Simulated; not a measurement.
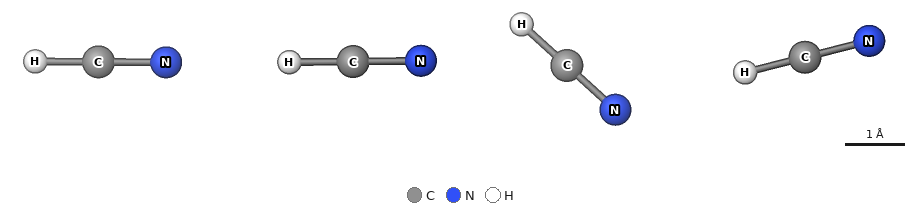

Two geometries of C2H2N2 (coarse preliminary run), drawn at one scale. One is the start of a relaxation, the other its converged end. The picture is a ball-and-stick view, seen face on.

Level of theory: RKS PBE-D4/def2-SVP. (force threshold 0.03 eV/Å; at most 250 steps)

Which of the two is the end point?

The left one is the relaxed one. Over 11 accepted moves (13 points after the start) the energy falls by 5.13 kcal/mol. Largest force component: 3.8 eV/Å at the start, 0.0018 eV/Å at the end. The line search rejected the trial steps at points 7, 9 of the run, counted from 0. The forces were under the threshold at step 8 (counted from 0), but the run went on from there. The largest move after the best rigid fit is that of an N atom, 0.83 Å. Largest moves by element: N 0.83 Å, H 0.78 Å, C 0.16 Å. Near-neighbour distances that change, for instance: C–H 1.059 → 1.097 Å, C–N 1.138 → 1.168 Å.

Limits of the set-up: the start holds two separate molecules, 2.3 Å apart at their closest, whose relative position is a soft coordinate.

Timing: the run behind this (6 atoms in its input) needed 19 s (wall time) on 2 threads of Intel Xeon Platinum 8259CL. Command: `dft run in.yaml --threads 2 --pin off --events-out ev --progress --plain --max-ram 5222MiB`. The host was shared, so the time is rough. The program was a development build.
